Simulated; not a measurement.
# Density of states of amorphous Ge₂Sb₂Te₅ at 6.21 g/cm³ by PBE and r²SCAN

Amorphous Ge₂Sb₂Te₅ at 6.21 g/cm³. The cell has 72 atoms. It was melted and quenched with a machine-learned potential, then relaxed with PBE. The same atoms were then run with PBE and r²SCAN, each at the Γ point alone. Each curve has its zero at its own highest filled level.

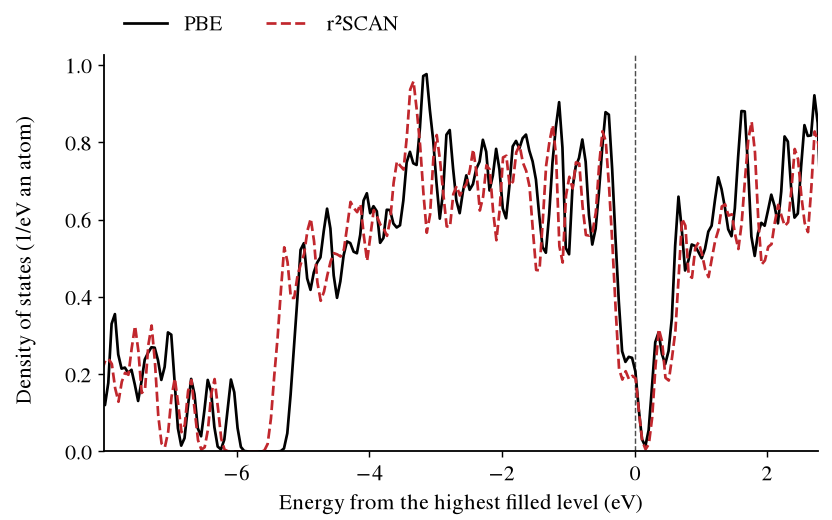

| functional | gap (eV) |
| --- | --- |
| PBE | 0.31 |
| r²SCAN | 0.34 |

From PBE to r²SCAN the gap grows by 0.03 eV, from 0.31 to 0.34 eV. Spin–orbit coupling is left out.

Unless a measurement is named, the values are calculated.

Run times and hardware (SCF and DOS, Ge2Sb2Te5, 72 atoms, k-mesh 1×1×1), all on 4 threads of Arm Neoverse V1, shared host:

| level | cutoff | wall time |
| --- | --- | --- |
| PBE+D3(BJ) | 420 eV | 54 s |
| r2SCAN+D3(BJ) | 500 eV | 1.9 min |
